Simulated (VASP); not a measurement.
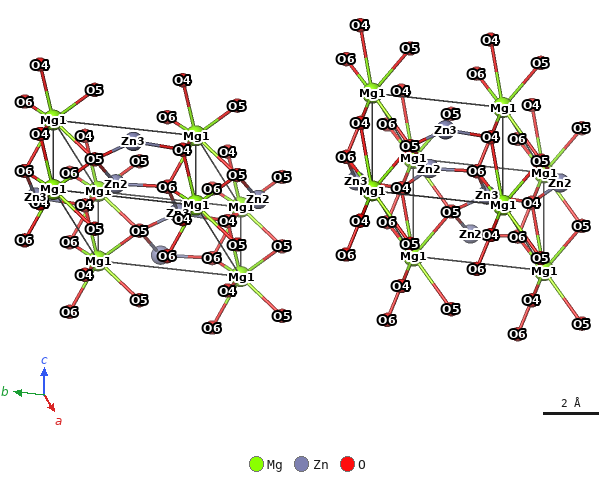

Two geometries of a crystal of MgZn$_{2}$O$_{3}$ (a generated structure, set up in P-62m), drawn at one scale. One is the start of a relaxation, the other its converged end. A ball-and-stick model of the cell of the calculation, seen from a free direction.

These are results of VASP, Kohn-Sham DFT of a periodic cell, PBE, VASP PAW PBE potentials, recommended, not measurements. Set-up: plane-wave cutoff 520 eV; k-point mesh 3 × 3 × 3; occupations gaussian; smearing width 0.15 eV; no spin polarisation.

### Which geometry has the lower energy?

The left one is the relaxed one. The run lets cell and atoms move. Over 10 geometry steps the energy falls by 821 meV per atom. The largest force component goes from 2.7 to 0.042 eV/Å. The pressure goes from 19.04 to −0.83 GPa. No atom moves by more than 0.005 Å relative to the cell. Cell: a = b 4.915 → 5.369 Å (+9.2 %), c 4.193 → 2.981 Å (−28.9 %). Volume −15.2 %. Near-neighbour distances that change, for instance: Mg1–O4 2.539 → 2.160 Å, Zn2–O4 1.750 → 1.913 Å. Among the angles between lasting bonds that change: O4–Mg1–O4 111.3° → 87.3°, Mg1–O6–Mg1 111.3° → 87.3°, O4–Mg1–O5 58.5° → 77.6°. The space group stays P-62m (No. 189). The volume changes by over a tenth within one run on a fixed set of plane waves, so the end point should be relaxed again from the new cell. It ran on 1 thread of Intel(R) Xeon(R) Platinum 8488C (Sapphire Rapids), on a shared host.

Time and hardware: the PBE cell relaxation behind this (6 atoms in its input) needed 61 s of wall time on one MPI rank of Intel Xeon Platinum 8488C (Sapphire Rapids). Launch command: `mpirun -np 1 vasp_std > vasp.out`. The machine was shared with other jobs, which can slow a run.
